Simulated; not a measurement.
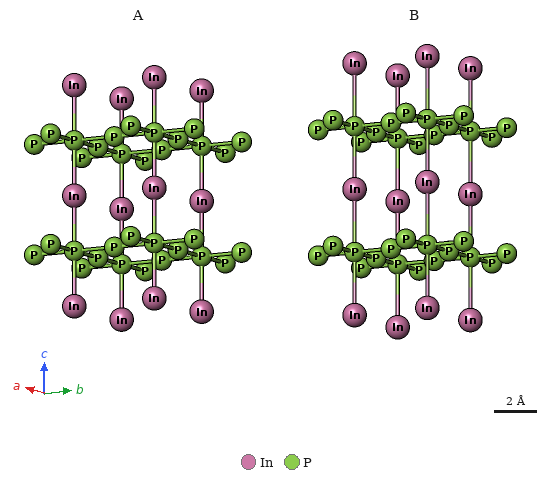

Two geometries of solid InP₃ (a generated structure, set up in P4/mmm) (coarse preliminary run), drawn at one scale. One is the start of a relaxation, the other its converged end. A ball-and-stick model of the cell of the calculation, seen from a free direction.

Computed with DFT PBE, scalar-relativistic, plane waves, PAW. (plane-wave cutoff 420 eV; k-point mesh 4 × 4 × 4; occupations gaussian; smearing width 0.1 eV; no spin polarisation; cell and atoms relaxed; force threshold 0.04 eV/Å; at most 70 steps)

**Which geometry has the lower energy?**

Structure A is the relaxed one. Over 4 accepted moves (5 points after the start) the energy falls by 299 meV per atom. All forces vanish by symmetry, so only the cell relaxes. The pressure goes from 12.75 to −0.07 GPa. The SCF was repeated once at an unchanged geometry on a basis and grid sized afresh for the cell, which shifted the energy by 2.2 meV per atom at most. No atom moves by more than 0.005 Å relative to the cell. The drawn cell changes as follows: a = b 4.053 → 4.458 Å (+10.0 %), c 6.119 → 5.373 Å (−12.2 %); the volume changes by +6.2 %. Among the contacts that change: In–P 3.060 → 2.686 Å, P–P 2.027 → 2.229 Å. The space group stays P4/mmm (No. 123). Cost: 13 s on 1 thread of Intel(R) Xeon(R) Platinum 8488C (Sapphire Rapids), with other jobs on the host, peak memory 0.4 GiB.

Limits of the set-up: the k-point mesh is coarse for a cell with partly filled bands.
